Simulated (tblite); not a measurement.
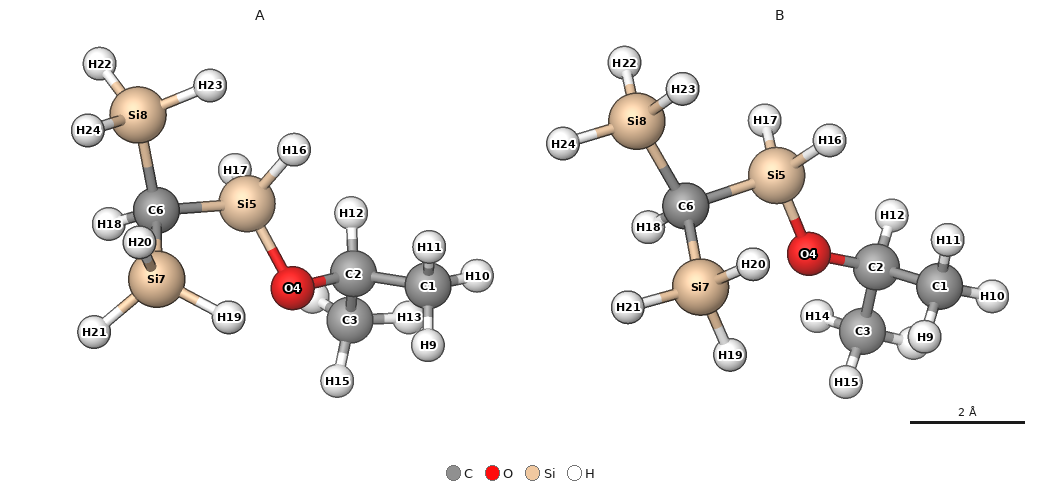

Two geometries of C₄H₁₆OSi₃, drawn at one scale. One is the start of a relaxation, the other its converged end. The picture is a ball-and-stick view, seen from a free direction.

Level of theory: GFN2-xTB geometry optimisation, gas phase (tblite 0.8.0). 

### Which of the two is the end point?

Structure B is the relaxed one. After 219 geometry steps the energy has fallen by 96.4 kJ/mol. The largest move after the best rigid fit is that of H20, 1.75 Å. By element the largest moves are H 1.75 Å, O 0.69 Å, Si 0.53 Å, C 0.26 Å. Near-neighbour distances that change, for instance: O4–Si5 1.713 → 1.615 Å, C3–H13 1.141 → 1.087 Å, Si5–C6 1.838 → 1.889 Å, C6–Si7 1.860 → 1.901 Å. Among the angles between lasting bonds that change: C2–O4–Si5 106.2° → 129.0°, O4–Si5–C6 114.6° → 102.8°, Si7–C6–Si8 105.2° → 113.5°. Among other motions, groups turn about C6–Si7 by about 65°, C2–O4 by about 25°, C6–Si8 by about 25°.

The GFN2-xTB geometry optimisation behind this (24 atoms in its input) took 2 s on one thread of Intel Xeon 6975P-C, with a peak memory of 0.18 GiB. The host was shared with other jobs, which can slow a run.
